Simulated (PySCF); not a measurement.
# C₃H₇BO: a tour of settings

Which settings matter for C₃H₇BO (`BOCC=C`)?

Computed with PySCF 2.14.0, with density-fitted response routines of our own, on a single molecule, in the gas phase or a continuum. Atoms are numbered from 0 throughout.

1 further run of the same task is left out (for a known fault of the program).

## (1) Starting geometry

12 atoms, charge 0, multiplicity 1; geometry from: GFN2-xTB.

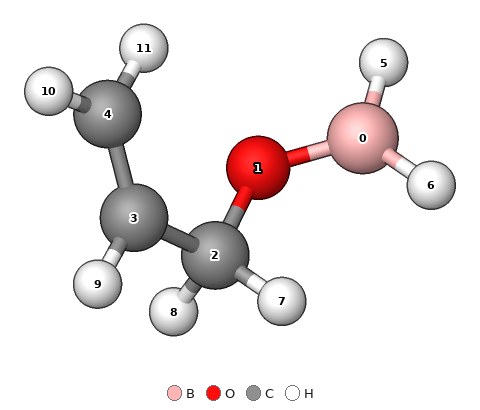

The starting geometry (boron pink, oxygen red, carbon grey, hydrogen white), atoms numbered; sticks join atoms by distance.

## (2) Indirect couplings: BP86/pcseg-1 in acetone

Job settings and geometry (Å):

```
{"job": {"kind": "j", "xc": "BP86", "basis": "pcseg-1", "solvent": "acetone"}, "charge": 0, "multiplicity": 1}
B      1.776819     0.891641     0.598862
O      0.907810     0.624267    -0.357988
C      0.377460    -0.648277    -0.629712
C     -1.109576    -0.708892    -0.423615
C     -1.850364     0.292470     0.009467
H      2.101631     2.014085     0.686920
H      2.209216     0.056028     1.315649
H      0.859315    -1.413428    -0.001523
H      0.600494    -0.884333    -1.680234
H     -1.543907    -1.669821    -0.664577
H     -2.914275     0.197119     0.141097
H     -1.413425     1.248455     0.244405
```

Level: BP86/pcseg-1 indirect spin-spin coupling, non-relativistic, IEF-PCM acetone.

On the command line:

```bash
$ OMP_NUM_THREADS=1 python probes_run.py task.json out
```

The driver reads the jobs from task.json and runs them one after another.

The program printed:

```text
coarse grid: 9776 points
cycle   1  E = -218.4156698474  dE =  3.969e-01  |g| = 5.922e-01  |ddm| = 3.331e+00
cycle   2  E = -218.2060217096  dE =  2.096e-01  |g| = 1.182e+00  |ddm| = 1.689e+00
cycle   3  E = -218.4868241810  dE = -2.808e-01  |g| = 1.903e-01  |ddm| = 1.230e+00
cycle   4  E = -218.4949744491  dE = -8.150e-03  |g| = 3.982e-02  |ddm| = 1.795e-01
cycle   5  E = -218.4953313277  dE = -3.569e-04  |g| = 1.534e-02  |ddm| = 5.009e-02
cycle   6  E = -218.4953806296  dE = -4.930e-05  |g| = 8.464e-03  |ddm| = 2.196e-02
cycle   7  E = -218.4953989708  dE = -1.834e-05  |g| = 1.650e-03  |ddm| = 8.085e-03
cycle   8  E = -218.4953997375  dE = -7.668e-07  |g| = 2.592e-04  |ddm| = 1.834e-03
final grid: 93648 points
cycle   9  E = -218.5518492517  dE = -2.889e-05  |g| = 9.398e-03  |ddm| = 2.455e-02
cycle  10  E = -218.5517955370  dE =  5.371e-05  |g| = 1.933e-02  |ddm| = 1.992e-02
cycle  11  E = -218.5518660843  dE = -7.055e-05  |g| = 2.018e-03  |ddm| = 1.482e-02
cycle  12  E = -218.5518671343  dE = -1.050e-06  |g| = 2.525e-04  |ddm| = 2.275e-03
cycle  13  E = -218.5518671502  dE = -1.589e-08  |g| = 7.535e-05  |ddm| = 3.045e-04
cycle  14  E = -218.5518671519  dE = -1.658e-09  |g| = 1.040e-05  |ddm| = 8.479e-05
cycle  15  E = -218.5518671519  dE = -1.830e-11  |g| = 5.517e-06  |ddm| = 1.390e-05
converged SCF energy = -218.5518671519

Indirect spin-spin couplings (Hz)
  i      j    bonds     total        FC       PSO       DSO        SD
  0 B    1 O    1    -14.330   -20.850     6.972    -0.095    -0.358
  0 B    2 C    2     -0.604    -0.214    -0.275    -0.137     0.022
  0 B    3 C    3      1.715     1.756     0.064    -0.100    -0.004
  0 B    5 H    1    134.544   134.360    -1.237     0.778     0.644
  0 B    6 H    1    129.624   129.483    -1.293     0.808     0.626
  0 B    7 H    3      4.310     4.640    -0.243    -0.034    -0.052
  0 B    8 H    3      4.169     4.517     0.373    -0.723     0.001
  0 B    9 H    4      0.207     0.403     0.329    -0.518    -0.008
  1 O    2 C    1     13.208    13.865    -0.525    -0.132         -
  1 O    3 C    2     -2.464    -2.773     0.314    -0.006         -
  1 O    4 C    3     -2.795    -2.931     0.147    -0.012         -
  1 O    5 H    2    -15.742   -16.991     1.138     0.111         -
  1 O    6 H    2      2.864     1.485     1.204     0.175         -
  1 O    7 H    2     -1.070    -0.883    -0.322     0.135         -
  1 O    8 H    2     -5.353    -5.019    -0.413     0.080         -
  1 O    9 H    3     -4.541    -4.776    -0.025     0.260         -
  1 O   10 H    4     -0.272    -0.333    -0.118     0.179         -
  2 C    3 C    1     51.490    52.887    -1.630     0.233         -
  2 C    4 C    2     -1.890    -1.496    -0.352    -0.042         -
  2 C    5 H    3      9.399     9.676     0.235    -0.512         -
  2 C    6 H    3      7.497     7.602    -0.081    -0.024         -
  2 C    7 H    1    146.928   146.027    -0.072     0.973         -
  2 C    8 H    1    150.592   149.725    -0.081     0.948         -
  2 C    9 H    2     10.222    10.347     0.041    -0.165         -
  2 C   10 H    3      8.078     8.349     0.205    -0.476         -
  2 C   11 H    3      5.467     5.552    -0.038    -0.047         -
  3 C    4 C    1     84.761    93.836    -9.223     0.147         -
  3 C    5 H    4     -0.738    -0.594     0.133    -0.277         -
  3 C    6 H    4     -0.466    -0.405     0.085    -0.146         -
  3 C    7 H    2     -3.433    -3.312    -0.039    -0.082         -
  3 C    8 H    2     -4.274    -4.167    -0.015    -0.092         -
  3 C    9 H    1    151.868   151.082    -0.040     0.827         -
  3 C   10 H    2      0.773     2.604    -1.283    -0.548         -
  3 C   11 H    2     -2.454    -0.475    -1.494    -0.485         -
  4 C    7 H    3      4.884     5.095     0.199    -0.411         -
  4 C    8 H    3      4.984     5.199     0.206    -0.420         -
  4 C    9 H    2     -1.855    -0.088    -1.192    -0.576         -
  4 C   10 H    1    156.206   155.425     0.171     0.611         -
  4 C   11 H    1    151.142   150.335     0.112     0.696         -
  5 H    6 H    2     11.784    12.655     1.161    -2.033         -
  5 H    7 H    4     -1.148    -0.464     0.863    -1.547         -
  5 H    8 H    4     -1.582    -0.978     1.032    -1.636         -
  5 H    9 H    5     -0.252     0.240     0.848    -1.340         -
  5 H   10 H    6     -0.362    -0.030     0.573    -0.905         -
  6 H    8 H    4     -1.323    -0.839     0.829    -1.312         -
  6 H    9 H    5     -0.374    -0.066     0.596    -0.905         -
  6 H   10 H    6     -0.271     0.082     0.591    -0.945         -
  7 H    8 H    2    -13.772   -13.392     1.682    -2.062         -
  7 H    9 H    3      1.441     1.475     0.421    -0.455         -
  7 H   10 H    4     -2.979    -2.366     1.062    -1.675         -
  7 H   11 H    4     -2.719    -2.205     0.890    -1.403         -
  8 H    9 H    3      1.492     1.513     0.454    -0.476         -
  8 H   10 H    4     -2.869    -2.253     1.080    -1.696         -
  8 H   11 H    4     -2.689    -2.170     0.912    -1.431         -
  9 H   10 H    3      7.440     8.017     0.224    -0.800         -
  9 H   11 H    3     11.002    12.695     1.633    -3.327         -
 10 H   11 H    2     -0.714     0.093     2.655    -3.463         -
```

It took 6 s on 1 thread of Arm Neoverse V2, shared host; peak memory 0.48 GiB.

This basis has no tight s functions, so the Fermi-contact terms are rough.

A choice of the couplings up to four bonds, sorted by the number of bonds, with means over like pairs; isotopes 11B, 13C, 1H, 17O:

```csv
pair,bonds,J (Hz),Fermi contact (Hz),dihedral (°)
C4–H10,1,156.2,155.4,–
C3–H9,1,151.9,151.1,–
C4–H11,1,151.1,150.3,–
C2–H7,1,148.8,147.9,–
B0–H5,1,132.1,131.9,–
C3–C4,1,84.8,93.8,–
C2–C3,1,51.5,52.9,–
B0–O1,1,-14.3,-20.9,–
O1–C2,1,13.2,13.9,–
H7–H8,2,-13.8,-13.4,–
H5–H6,2,11.8,12.7,–
C2–H9,2,10.2,10.3,–
O1–H5,2,-6.4,-7.8,–
C3–H7,2,-3.9,-3.7,–
O1–H7,2,-3.2,-3.0,–
O1–C3,2,-2.5,-2.8,–
C3–H11,2,-2.5,-0.5,–
C2–C4,2,-1.9,-1.5,–
H9–H11,3,11.0,12.7,-180
C2–H5,3,8.4,8.6,–
C2–H10,3,8.1,8.3,-180
H9–H10,3,7.4,8.0,0
C2–H11,3,5.5,5.6,0
C4–H7,3,4.9,5.1,121
O1–H9,3,-4.5,-4.8,178
B0–H7,3,4.2,4.6,–
O1–C4,3,-2.8,-2.9,-2
H7–H10,4,-2.9,-2.3,–
H7–H11,4,-2.7,-2.2,–
H5–H7,4,-1.0,-0.6,–
```

The spin-dipole term was solved for some atoms only; pairs without it lack that part.

The response was solved for the nuclei of B, C, H alone, so couplings that need other nuclei can be missing.

Quadrupole couplings from the field gradients of the same density:

```csv
atom,isotope,eQq/h (MHz),η
O1,17O,-7.803,0.49
B0,11B,3.758,0.40
```

## (3) Spin-spin couplings: revPBE/def2-SVP

Settings changed since step 2:

```diff
@@ -1,2 +1,2 @@
-{"job": {"kind": "j", "xc": "BP86", "basis": "pcseg-1", "solvent": "acetone"}, "charge": 0, "multiplicity": 1}
+{"job": {"kind": "j", "xc": "revPBE", "basis": "def2-SVP"}, "charge": 0, "multiplicity": 1}
 B      1.776819     0.891641     0.598862
```

Method: revPBE/def2-SVP indirect spin-spin coupling, non-relativistic, gas phase.

The program printed:

```text
coarse grid: 9776 points
cycle   1  E = -218.2234762378  dE =  3.667e-01  |g| = 6.281e-01  |ddm| = 3.535e+00
cycle   2  E = -217.9418607663  dE =  2.816e-01  |g| = 1.320e+00  |ddm| = 2.013e+00
cycle   3  E = -218.3031943043  dE = -3.613e-01  |g| = 2.074e-01  |ddm| = 1.492e+00
cycle   4  E = -218.3132661109  dE = -1.007e-02  |g| = 4.728e-02  |ddm| = 2.274e-01
cycle   5  E = -218.3138067363  dE = -5.406e-04  |g| = 1.379e-02  |ddm| = 6.270e-02
cycle   6  E = -218.3138541976  dE = -4.746e-05  |g| = 5.179e-03  |ddm| = 2.104e-02
cycle   7  E = -218.3138598073  dE = -5.610e-06  |g| = 2.792e-03  |ddm| = 7.231e-03
final grid: 93648 points
cycle   8  E = -218.3636029929  dE =  1.321e-06  |g| = 1.882e-02  |ddm| = 3.610e-02
cycle   9  E = -218.3633338350  dE =  2.692e-04  |g| = 4.020e-02  |ddm| = 4.677e-02
cycle  10  E = -218.3636748805  dE = -3.410e-04  |g| = 4.794e-03  |ddm| = 3.433e-02
cycle  11  E = -218.3636811581  dE = -6.278e-06  |g| = 7.611e-04  |ddm| = 5.283e-03
cycle  12  E = -218.3636812945  dE = -1.364e-07  |g| = 3.115e-04  |ddm| = 1.042e-03
cycle  13  E = -218.3636813178  dE = -2.336e-08  |g| = 6.679e-05  |ddm| = 3.222e-04
cycle  14  E = -218.3636813191  dE = -1.217e-09  |g| = 1.077e-05  |ddm| = 7.800e-05
cycle  15  E = -218.3636813191  dE = -2.586e-11  |g| = 4.387e-06  |ddm| = 1.499e-05
converged SCF energy = -218.3636813191

Indirect spin-spin couplings (Hz)
  i      j    bonds     total        FC       PSO       DSO        SD
  0 B    1 O    1    -29.018   -34.952     6.370    -0.094    -0.343
  0 B    2 C    2     -2.346    -2.000    -0.226    -0.138     0.018
  0 B    3 C    3      3.397     3.428     0.072    -0.100    -0.005
  0 B    4 C    4     -0.176    -0.131     0.017    -0.059    -0.003
  0 B    5 H    1    210.924   210.706    -1.284     0.799     0.702
  0 B    6 H    1    199.806   199.689    -1.363     0.829     0.651
  0 B    7 H    3      4.444     4.760    -0.234    -0.034    -0.048
  0 B    8 H    3      4.476     4.796     0.403    -0.722    -0.001
  0 B    9 H    4      0.315     0.494     0.347    -0.518    -0.008
  1 O    2 C    1     21.861    22.362    -0.369    -0.132         -
  1 O    3 C    2     -4.412    -4.670     0.263    -0.006         -
  1 O    4 C    3     -5.861    -5.988     0.139    -0.012         -
  1 O    5 H    2    -17.828   -18.997     1.059     0.110         -
  1 O    6 H    2      3.264     1.902     1.185     0.177         -
  1 O    7 H    2     -0.352    -0.156    -0.331     0.135         -
  1 O    8 H    2     -4.786    -4.446    -0.417     0.077         -
  1 O    9 H    3     -6.356    -6.590    -0.025     0.259         -
  1 O   10 H    4     -0.419    -0.479    -0.118     0.178         -
  2 C    3 C    1    100.052   101.261    -1.444     0.236         -
  2 C    4 C    2     -4.870    -4.542    -0.287    -0.041         -
  2 C    5 H    3     13.902    14.151     0.262    -0.511         -
  2 C    6 H    3     10.503    10.595    -0.067    -0.025         -
  2 C    7 H    1    174.106   173.157    -0.042     0.991         -
  2 C    8 H    1    187.033   186.100    -0.038     0.971         -
  2 C    9 H    2     10.310    10.438     0.034    -0.163         -
  2 C   10 H    3     11.159    11.410     0.223    -0.473         -
  2 C   11 H    3      8.057     8.128    -0.027    -0.045         -
  3 C    4 C    1    189.626   197.914    -8.438     0.150         -
  3 C    5 H    4     -0.910    -0.779     0.146    -0.277         -
  3 C    6 H    4     -0.638    -0.586     0.095    -0.146         -
  3 C    7 H    2     -8.631    -8.525    -0.027    -0.079         -
  3 C    8 H    2     -9.557    -9.465    -0.003    -0.088         -
  3 C    9 H    1    212.351   211.396     0.103     0.852         -
  3 C   10 H    2     -2.012    -0.224    -1.244    -0.544         -
  3 C   11 H    2     -7.250    -5.343    -1.427    -0.480         -
  4 C    7 H    3      7.192     7.404     0.198    -0.409         -
  4 C    8 H    3      7.302     7.518     0.202    -0.419         -
  4 C    9 H    2     -5.365    -3.614    -1.181    -0.570         -
  4 C   10 H    1    213.653   212.814     0.208     0.630         -
  4 C   11 H    1    209.640   208.825     0.108     0.707         -
  5 H    6 H    2      9.440    10.266     1.181    -2.007         -
  5 H    7 H    4     -1.035    -0.398     0.905    -1.541         -
  5 H    8 H    4     -1.566    -0.998     1.062    -1.631         -
  5 H    9 H    5     -0.243     0.215     0.879    -1.337         -
  5 H   10 H    6     -0.335    -0.027     0.595    -0.902         -
  6 H    7 H    4      0.273    -0.176    -1.026     1.475         -
  6 H    8 H    4     -1.231    -0.773     0.853    -1.310         -
  6 H    9 H    5     -0.336    -0.051     0.619    -0.905         -
  6 H   10 H    6     -0.271     0.054     0.617    -0.943         -
  7 H    8 H    2    -14.034   -13.643     1.643    -2.035         -
  7 H    9 H    3      1.896     1.928     0.423    -0.455         -
  7 H   10 H    4     -3.048    -2.476     1.098    -1.670         -
  7 H   11 H    4     -2.835    -2.351     0.913    -1.398         -
  8 H    9 H    3      1.921     1.940     0.455    -0.474         -
  8 H   10 H    4     -2.951    -2.376     1.116    -1.691         -
  8 H   11 H    4     -2.795    -2.302     0.931    -1.424         -
  9 H   10 H    3      7.626     8.197     0.223    -0.794         -
  9 H   11 H    3     10.432    12.045     1.700    -3.312         -
 10 H   11 H    2     -3.037    -2.265     2.666    -3.437         -
```

Wall time 8.9 s (1 thread of Arm Neoverse V2, shared host); peak memory 0.44 GiB.

The basis is not made for couplings: without tight functions at the nuclei these values are rough.

This run: J(C4,H10) 213.7 Hz, J(C3,H9) 212.4 Hz, J(C4,H11) 209.6 Hz (means over like pairs).

(Part 1 of 2 ends here.)
